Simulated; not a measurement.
# Layer-resolved density of states of three layers of 1T-SbSI

The density of states of three layers of 1T-SbSI, projected onto the atoms of each layer (PBE-D4, 12 × 12 k-points in the plane). Symbols along the top name the layers, the dashed line is the valence edge. The brightest or darkest 1 % of values share one colour.

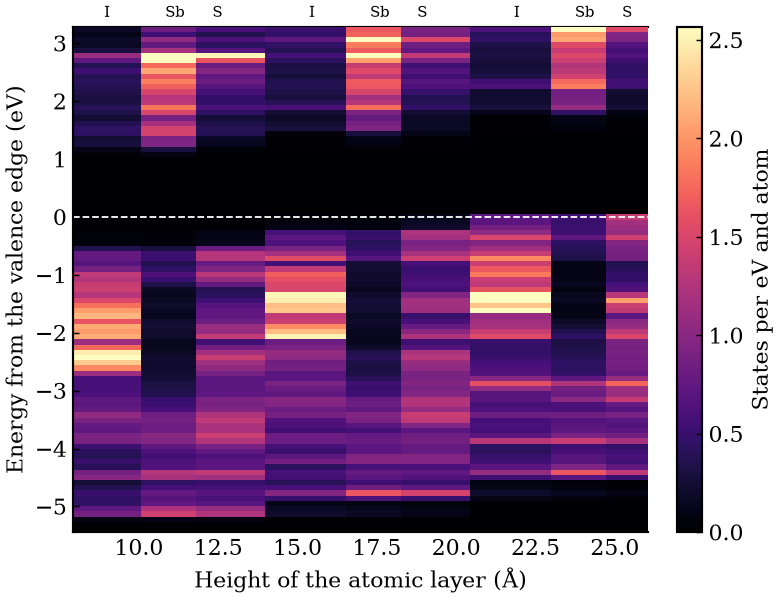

On this mesh of k-points the gap is 1.03 eV, and no layer has states in it. In the top 1 eV of the valence band the I layer at 21.9 Å has the most states per atom (1.27 per eV), in the lowest 1 eV of the conduction band the Sb layer at 11.1 Å (0.99). Only some of the empty bands were computed, so the map stops below the last of them and may lack states near its top. Spin–orbit coupling is left out. Whether such a sheet can be made isn't tested here.

The run (SCF, bands and DOS, PBE-D4, SbSI, 9 atoms, k-mesh 12×12×1, cutoff 420 eV) took 21 s on 4 threads of AMD EPYC 9R45 (Zen 5), shared host.
